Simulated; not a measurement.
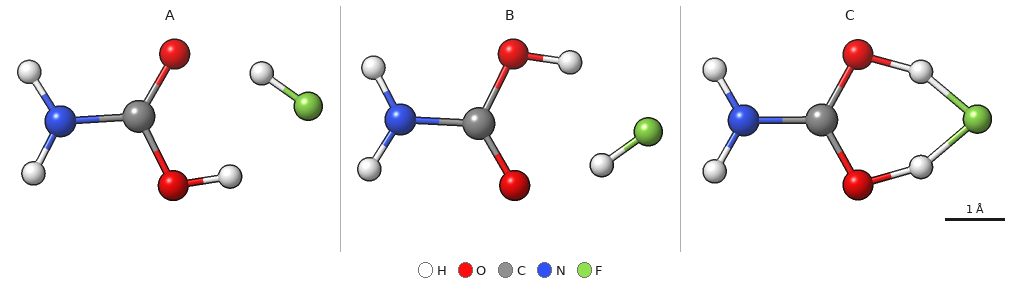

Three geometries of CH4FNO2: a saddle point and the two minima that it joins, in shuffled order. Style: ball-and-stick. Shown face on. Sticks join atoms that are closer than about 1.2 times the sum of their covalent radii (a little more with hydrogen).

Stationary points at PBE0-D4/def2-TZVP, single-point energies with CCSD(T)/CBS (def2-TZVPP where no basis is named). The energies are electronic, without zero-point or thermal terms, and both ends are the minima reached downhill from the saddle, with any fragments still in contact. CCSD(T)/CBS stands for a frozen-core estimate: MP2 correlation extrapolated from def2-TZVPP and def2-QZVPP, CCSD(T) minus MP2 from the smaller set.

**Identify the saddle point and describe the reaction.**

Frame C is the saddle point. From A over the saddle to B, bonds form: F–H (1.79 → 1.26 → 0.97 Å), H–O (1.52 → 1.12 → 0.98 Å). Bonds break: H–O (0.98 → 1.12 → 1.52 Å), F–H (0.97 → 1.26 → 1.79 Å). The saddle has one imaginary mode, 896i cm⁻¹. With CCSD(T)/CBS the barrier is 0.36 eV from A and 0.36 eV from B, and B lies 0.00 eV below A.

Timing: 3 of the runs behind this (PBE0-D4/def2-TZVP vibrational analysis; inputs of 9 atoms) took 57 to 83 s of wall time each, on 4 threads of Arm Neoverse V1. Launch command: `dft run in.yaml --threads 4 --pin off --events-out ev --progress --plain --max-ram 9574MiB`. The hosts were shared, so the times are rough. The program was a development build.
